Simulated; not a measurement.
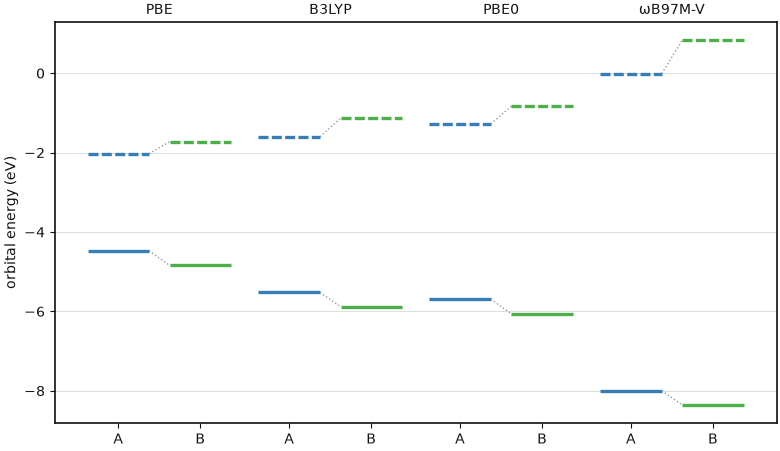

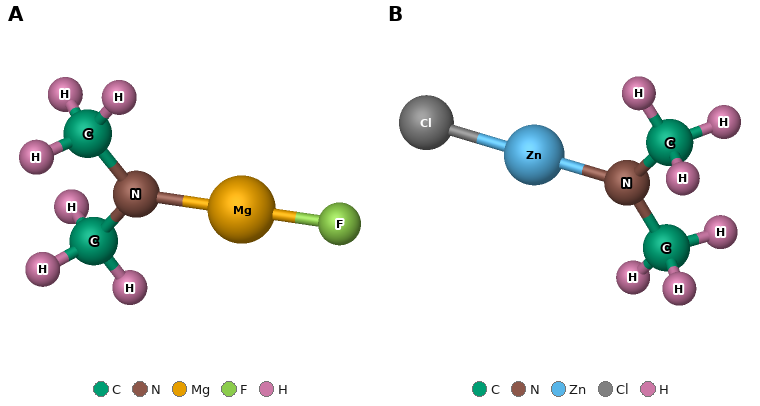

One change: A, C₂H₆FMgN (SMILES C[N](C)[Mg][F]), becomes B, C₂H₆ClNZn (SMILES C[N](C)[Zn][Cl]). MgF (bound through Mg) on N is replaced by ZnCl (bound through Zn). HOMO (solid) and LUMO (dashed) computed in def2-TZVPP at PBE0-D4/def2-TZVP geometries, both minima by their frequencies, gas phase. Empty levels above zero depend strongly on the basis.

> What does the change do to HOMO and LUMO?

PBE: the HOMO falls by 0.37 eV, the LUMO rises by 0.30 eV, and the separation goes from 2.44 to 3.12 eV. B3LYP: the HOMO falls by 0.36 eV, the LUMO rises by 0.46 eV, and the separation goes from 3.92 to 4.74 eV. PBE0: the HOMO falls by 0.37 eV, the LUMO rises by 0.45 eV, and the separation goes from 4.42 to 5.24 eV. ωB97M-V: the HOMO falls by 0.36 eV, the LUMO rises by 0.84 eV, and the separation goes from 7.99 to 9.19 eV.

> Do the functionals agree on the effect?

They agree on the direction for both levels; the HOMO shift lies between −0.37 and −0.36 eV and the LUMO shift between 0.30 and 0.84 eV, while the separations themselves differ by up to 6.1 eV between functionals.

Note: one conformer of each flexible molecule.
